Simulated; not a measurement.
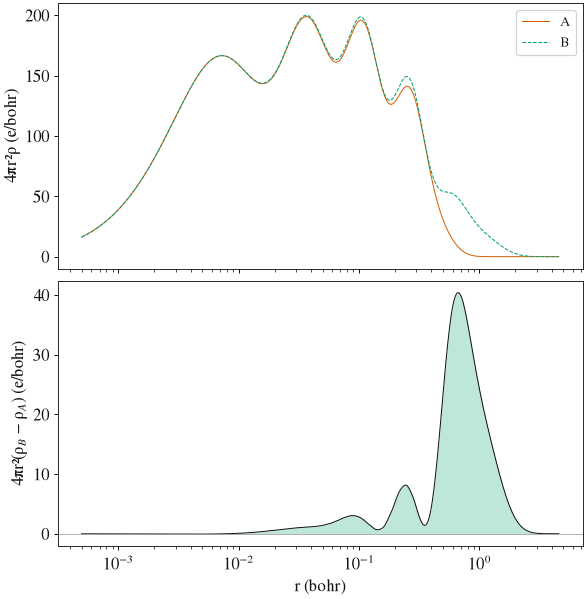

Two charge states of mendelevium were computed: Md³⁷⁺ in [Kr] 4d10 4f14 5s2 5p2 (5p1/2: 2); Md⁶⁺ in [Rn] 5f9 (5f5/2: 6, 5f7/2: 3). Theory: Dirac Kohn-Sham, BLYP, spin-unpolarised, spherical densities, finite nucleus (computed with the in-house radial solver).

The plot shows both radial densities and the radial density of run B less that of run A; on the logarithmic r axis, areas aren't charges.

Which run is A and which is B? Where does the charge move?

A is Md³⁷⁺ in [Kr] 4d10 4f14 5s2 5p2 (5p1/2: 2); B is Md⁶⁺ in [Rn] 5f9 (5f5/2: 6, 5f7/2: 3). B holds 31 electrons more than A where the difference is positive (most at r = 0.67 bohr) and hardly less anywhere, a net change of +31. The energy of B less that of A is −17.82 keV.

Timing: of two timed runs behind this, the shorter took 0.13 s of wall time and the longer 0.2 s, on one thread (processor not recorded).
